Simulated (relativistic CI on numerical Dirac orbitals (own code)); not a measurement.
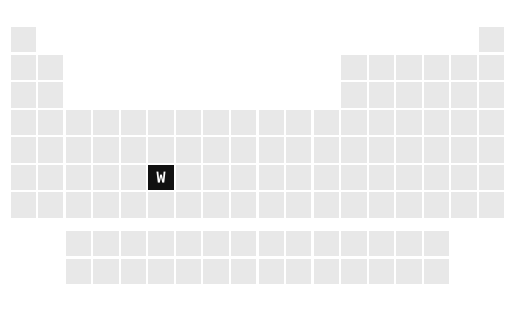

*The place of tungsten in the periodic table.*

# Run report: W, relativistic CI calculation

- system: W.
- method: Dirac-Coulomb-Breit CI, KLI orbitals optimised for each configuration, model QED (radiative potential, 1s self-energy scaled to tabulated hydrogen-like ionisation energies), numerical settings as typed (relativistic CI on numerical Dirac orbitals, in-house)

### The input
```
atom W  Z=74  charge=2  electrons=72
nucleus A=184  rms_radius_fm=5.3658
hamiltonian dirac-coulomb  breit=on  qed=on  c_scale=1
orbitals kli  potential=per-configuration
slater_scale 1
correlation none
mixing on
grid step=0.0125 r_max=259.4
scf mixing=0.4 start=green max_iterations=62 tolerance=2e-08 node_fill=0.05
configurations
  [Xe] 4f14 5d4 6s2
  [Xe] 4f14 5d5 6s
end
```

The run was one of a batch that the task file lists, launched with:
```bash
python <driver script> task.json out
```

The program writes its results to a structured record and prints no log; tables and figures of this report are taken from that record.

### Outcome

| quantity | value |
| --- | --- |
| outcome | refused by the program |
| hardware | 1 CPU thread, shared host |

### What went wrong

This input holds a deliberate fault: charge. The program refused the input; the driver noted: configuration [Xe] 4f14 5d4 6s2 has 74 electrons, the ion has 72.
